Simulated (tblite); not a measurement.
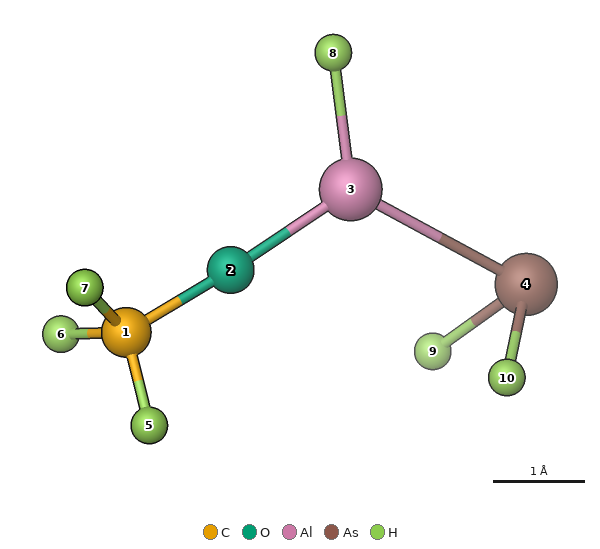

Fig. 1: The starting structure (ball-and-stick view, seen at a tilt; atoms are numbered from 1 in the order of the input). Sticks mark near contacts.

CH6AlAsO: nudged elastic band

- system: CH6AlAsO
- method: GFN1-xTB, R-SCC (tblite 0.8.0)

The geometry comes from this level: GFN2-xTB.

**The input (xtb_job.py)**
```python
import json
import numpy as np
from ase import Atoms
from ase.units import Bohr
from tblite.ase import TBLite
from ase.units import Debye
from ase.optimize import BFGS
from ase.mep import NEB
from ase.optimize import MDMin

molecule = Atoms(["C", "O", "Al", "As", "H", "H", "H", "H", "H", "H"], positions=Bohr * np.array([
    [-0.181263, 3.532314, 0.332346],
    [-0.160211, 1.058095, -0.598401],
    [-0.161761, -1.806654, -1.850250],
    [0.480576, -5.502297, 0.727677],
    [0.994185, 3.658869, 2.027015],
    [-2.111580, 4.087440, 0.812110],
    [0.553198, 4.832011, -1.093244],
    [-0.609078, -1.733521, -4.744441],
    [-1.376382, -4.200181, 2.485254],
    [2.572333, -3.926057, 1.901896],
]))
start = molecule.get_positions()

molecule.calc = TBLite(
    method="GFN1-xTB",
    charge=0,
    multiplicity=1,
    accuracy=0.1,
    verbosity=0,
)
BFGS(molecule, logfile=None).run(fmax=0.01, steps=300)
end = molecule.copy()
ids, moving = [9, 3, 2, 7], [0, 1, 4, 5, 6, 7]
end.rotate_dihedral(*ids, 120, indices=moving)
end.calc = TBLite(method="GFN1-xTB", multiplicity=1, accuracy=0.1, verbosity=0)
BFGS(end, logfile=None).run(fmax=0.01, steps=300)
print(f"dihedral: start {molecule.get_dihedral(*ids):.1f}, end {end.get_dihedral(*ids):.1f} degrees")
images = [molecule]
span = (end.get_dihedral(*ids) - molecule.get_dihedral(*ids)) % 360
for n in range(1, 8):
    im = molecule.copy()
    im.rotate_dihedral(*ids, span * n / 8, indices=moving)
    im.calc = TBLite(method="GFN1-xTB", accuracy=0.1, verbosity=0)
    images.append(im)
images.append(end)
neb = NEB(images, k=0.1, climb=False, method="eb", remove_rotation_and_translation=True)
opt = MDMin(neb, logfile="-")
done = opt.run(fmax=0.03, steps=100)
e = np.array([im.get_potential_energy() for im in images])
print("converged:", done)
print("image  dihedral   E - E(start)/(eV)")
for n, im in enumerate(images):
    print(f"{n:4d} {im.get_dihedral(*ids):9.1f} {(e[n] - e[0]):14.5f}")
print(f"barrier forward {(e.max() - e[0]):.5f}, backward {(e.max() - e[-1]):.5f} eV")
json.dump(dict(energy=molecule.get_potential_energy(), forces=molecule.get_forces().tolist(), dipole=molecule.get_dipole_moment().tolist(), charges=molecule.get_charges().tolist(),
               symbols=molecule.get_chemical_symbols(), start=start.tolist(), final=molecule.positions.tolist(), success=bool(done), scan_energies=e.tolist(), frames=[im.positions.tolist() for im in images]), open("results.json", "w"))
```

Hardware: 1 thread of AMD EPYC (Zen 3), 189 GiB of memory available, shared host.

Command:
```bash
python xtb_job.py
```

**Output**
```
dihedral: start 132.7, end 261.6 degrees
       Step     Time          Energy          fmax
MDMin:    0 19:15:36     -374.608675        0.371145
MDMin:    1 19:15:36     -374.608909        0.258636
MDMin:    2 19:15:36     -374.609150        0.202252
MDMin:    3 19:15:36     -374.609259        0.166432
MDMin:    4 19:15:37     -374.609145        0.436879
MDMin:    5 19:15:37     -374.609300        0.403699
MDMin:    6 19:15:37     -374.609496        0.197366
MDMin:    7 19:15:37     -374.609560        0.126851
MDMin:    8 19:15:37     -374.609586        0.154122
MDMin:    9 19:15:37     -374.609580        0.275924
MDMin:   10 19:15:37     -374.609611        0.268995
MDMin:   11 19:15:38     -374.609682        0.147900
MDMin:   12 19:15:38     -374.609714        0.102301
MDMin:   13 19:15:38     -374.609738        0.150616
MDMin:   14 19:15:38     -374.609739        0.259717
MDMin:   15 19:15:38     -374.609769        0.245786
MDMin:   16 19:15:38     -374.609814        0.124241
MDMin:   17 19:15:39     -374.609837        0.084388
MDMin:   18 19:15:39     -374.609861        0.122887
MDMin:   19 19:15:39     -374.609869        0.227589
MDMin:   20 19:15:39     -374.609891        0.215091
MDMin:   21 19:15:39     -374.609923        0.112241
MDMin:   22 19:15:39     -374.609941        0.069442
MDMin:   23 19:15:39     -374.609962        0.105732
MDMin:   24 19:15:39     -374.609973        0.197943
MDMin:   25 19:15:40     -374.609991        0.189670
MDMin:   26 19:15:40     -374.610015        0.098945
MDMin:   27 19:15:40     -374.610030        0.058793
MDMin:   28 19:15:40     -374.610050        0.095856
MDMin:   29 19:15:40     -374.610061        0.172504
MDMin:   30 19:15:40     -374.610076        0.169093
MDMin:   31 19:15:40     -374.610096        0.084923
MDMin:   32 19:15:41     -374.610108        0.049618
MDMin:   33 19:15:41     -374.610126        0.081439
MDMin:   34 19:15:41     -374.610137        0.159220
MDMin:   35 19:15:41     -374.610150        0.149984
MDMin:   36 19:15:41     -374.610167        0.080313
MDMin:   37 19:15:41     -374.610178        0.043042
MDMin:   38 19:15:41     -374.610193        0.077913
MDMin:   39 19:15:42     -374.610204        0.137840
MDMin:   40 19:15:42     -374.610216        0.138417
MDMin:   41 19:15:42     -374.610230        0.067504
MDMin:   42 19:15:42     -374.610239        0.039839
MDMin:   43 19:15:42     -374.610254        0.065181
MDMin:   44 19:15:42     -374.610264        0.131336
MDMin:   45 19:15:43     -374.610274        0.122228
MDMin:   46 19:15:43     -374.610286        0.066790
MDMin:   47 19:15:43     -374.610295        0.032895
MDMin:   48 19:15:43     -374.610308        0.064984
MDMin:   49 19:15:43     -374.610318        0.113539
MDMin:   50 19:15:43     -374.610327        0.116028
MDMin:   51 19:15:43     -374.610338        0.055360
MDMin:   52 19:15:44     -374.610345        0.033733
MDMin:   53 19:15:44     -374.610357        0.053678
MDMin:   54 19:15:44     -374.610367        0.110553
MDMin:   55 19:15:44     -374.610375        0.101995
MDMin:   56 19:15:44     -374.610385        0.056575
MDMin:   57 19:15:44     -374.610392        0.026048
converged: True
image  dihedral   E - E(start)/(eV)
   0     132.7        0.00000
   1     149.8        0.00022
   2     166.2        0.00040
   3     181.7       -0.00424
   4     196.9       -0.01674
   5     212.5       -0.03597
   6     228.6       -0.05582
   7     245.1       -0.06884
   8     261.6       -0.07645
barrier forward 0.00040, backward 0.07685 eV
```

**The last band as extended XYZ (Å, eV, eV/Å)**
```
10
Properties=species:S:1:pos:R:3 image=0 energy=-374.61080
C    -0.0881    1.7619    0.2084
O    -0.0863    0.4477   -0.3336
Al   -0.0827   -1.0741   -1.1285
As    0.2248   -2.7471    0.4781
H     0.6124    1.8368    1.0522
H    -1.0888    2.0311    0.5734
H     0.2081    2.5016   -0.5484
H    -0.2754   -0.8356   -2.6717
H    -0.7583   -2.0129    1.3351
H     1.3344   -1.9094    1.0350
10
Properties=species:S:1:pos:R:3 image=1 energy=-374.61057
C    -0.0495    1.7740    0.1997
O    -0.0560    0.4564   -0.3340
Al   -0.0693   -1.0685   -1.1224
As    0.3614   -2.7340    0.4635
H     0.7089    1.8710    0.9894
H    -1.0267    2.0215    0.6363
H     0.1731    2.5152   -0.5805
H    -0.3781   -0.8430   -2.6484
H    -0.8568   -2.2608    1.1971
H     1.1931   -1.7319    1.1993
10
Properties=species:S:1:pos:R:3 image=2 energy=-374.61039
C    -0.0123    1.8009    0.1863
O    -0.0295    0.4801   -0.3383
Al   -0.0648   -1.0563   -1.1025
As    0.4897   -2.7033    0.4637
H     0.7922    1.9163    0.9263
H    -0.9645    2.0348    0.6819
H     0.1480    2.5402   -0.6109
H    -0.4783   -0.8589   -2.6068
H    -0.8808   -2.5385    1.0490
H     1.0004   -1.6153    1.3513
10
Properties=species:S:1:pos:R:3 image=3 energy=-374.61503
C     0.0238    1.8378    0.1691
O    -0.0027    0.5101   -0.3371
Al   -0.0714   -1.0398   -1.0702
As    0.5968   -2.6572    0.4803
H     0.8671    1.9745    0.8606
H    -0.9021    2.0642    0.7153
H     0.1271    2.5686   -0.6451
H    -0.5712   -0.8751   -2.5515
H    -0.8338   -2.8206    0.8970
H     0.7664   -1.5626    1.4815
10
Properties=species:S:1:pos:R:3 image=4 energy=-374.62753
C     0.0594    1.8798    0.1494
O     0.0237    0.5405   -0.3258
Al   -0.0887   -1.0208   -1.0276
As    0.6774   -2.5981    0.5151
H     0.9352    2.0404    0.7934
H    -0.8400    2.1074    0.7378
H     0.1115    2.5938   -0.6842
H    -0.6596   -0.8878   -2.4860
H    -0.7205   -3.0845    0.7443
H     0.5014   -1.5707    1.5837
10
Properties=species:S:1:pos:R:3 image=5 energy=-374.64676
C     0.0940    1.9240    0.1276
O     0.0459    0.5696   -0.3039
Al   -0.1132   -1.0003   -0.9760
As    0.7282   -2.5319    0.5682
H     0.9974    2.1082    0.7252
H    -0.7788    2.1647    0.7499
H     0.1027    2.6128   -0.7284
H    -0.7459   -0.8967   -2.4111
H    -0.5500   -3.3095    0.5950
H     0.2196   -1.6411    1.6534
10
Properties=species:S:1:pos:R:3 image=6 energy=-374.66662
C     0.1267    1.9693    0.1038
O     0.0588    0.5995   -0.2750
Al   -0.1421   -0.9790   -0.9157
As    0.7483   -2.4671    0.6385
H     1.0537    2.1715    0.6578
H    -0.7201    2.2359    0.7508
H     0.1032    2.6269   -0.7761
H    -0.8304   -0.9042   -2.3268
H    -0.3382   -3.4783    0.4551
H    -0.0599   -1.7745    1.6876
10
Properties=species:S:1:pos:R:3 image=7 energy=-374.67963
C     0.1571    2.0137    0.0783
O     0.0602    0.6313   -0.2458
Al   -0.1752   -0.9576   -0.8485
As    0.7377   -2.4102    0.7230
H     1.1044    2.2236    0.5936
H    -0.6644    2.3158    0.7420
H     0.1129    2.6386   -0.8243
H    -0.9104   -0.9117   -2.2371
H    -0.1054   -3.5821    0.3343
H    -0.3168   -1.9615    1.6844
10
Properties=species:S:1:pos:R:3 image=8 energy=-374.68725
C     0.1844    2.0305    0.0662
O     0.0827    0.6427   -0.2266
Al   -0.1715   -0.9464   -0.8261
As    0.6489   -2.3313    0.8526
H     1.2115    2.2896    0.3583
H    -0.4824    2.2995    0.8969
H    -0.0888    2.6442   -0.8035
H    -0.8739   -0.8944   -2.2327
H     0.1217   -3.6243    0.3205
H    -0.6326   -2.1100    1.5945
```

**Results in brief**

| quantity | value |
| --- | --- |
| outcome | converged |
| wall time | 13 s |
| peak memory | 0.097 GiB |
